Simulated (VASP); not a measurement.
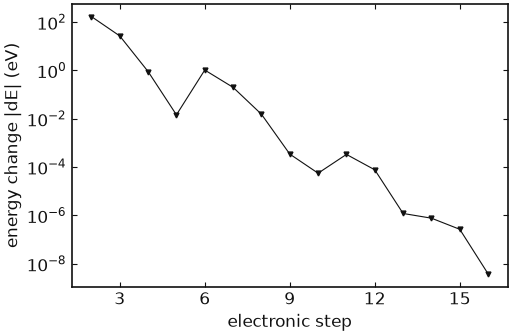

The plot shows the electronic steps of a calculation: energy change |dE|.

Ge (2 atoms in the cell), run with VASP.

INCAR
```
ENCUT = 520.000000
SIGMA = 0.020000
EDIFF = 1.00e-07
GGA = PE
PREC = Accurate
IBRION = -1
ISIF = 2
ISMEAR = -1
NBANDS = 21
NSW = 0
LASPH = .TRUE.
LCHARG = .FALSE.
LWAVE = .FALSE.
LREAL = .FALSE.
ISPIN = 2
MAGMOM = 2 -2
NELM = 88
```

KPOINTS
```
KPOINTS created by Atomic Simulation Environment
0
Gamma
10 10 10
0 0 0
```

POSCAR
```
Ge
 1.0000000000000000
     0.0000000000000000    2.7517673067000001    2.7517673067000001
     2.7517673067000001    0.0000000000000000    2.7517673067000001
     2.7517673067000001    2.7517673067000001    0.0000000000000000
 Ge
   2
Cartesian
  0.0000000000000000  0.0000000000000000  0.0000000000000000
  1.3758836533500001  1.3758836533500001  1.3758836533500001
```

Was self-consistency reached?

Answer. Converged, in 16 steps. The energy change falls unevenly and jumps up by a factor of two or more twice on the way down, most sharply at step 6 (by a factor of about 70). The jump at step 6 comes where the charge density, held fixed for the first 5 steps, starts to be updated.

What is the energy change at the start and at the end?

Answer. It starts near 200 and ends near 4 × 10⁻⁹ eV.

Run time: the VASP run behind this (2 atoms in its input) needed 2 min of wall time on one MPI rank of Intel Xeon Platinum 8488C. Launch command: `mpirun -np 1 vasp_std`. The host was shared with other jobs.
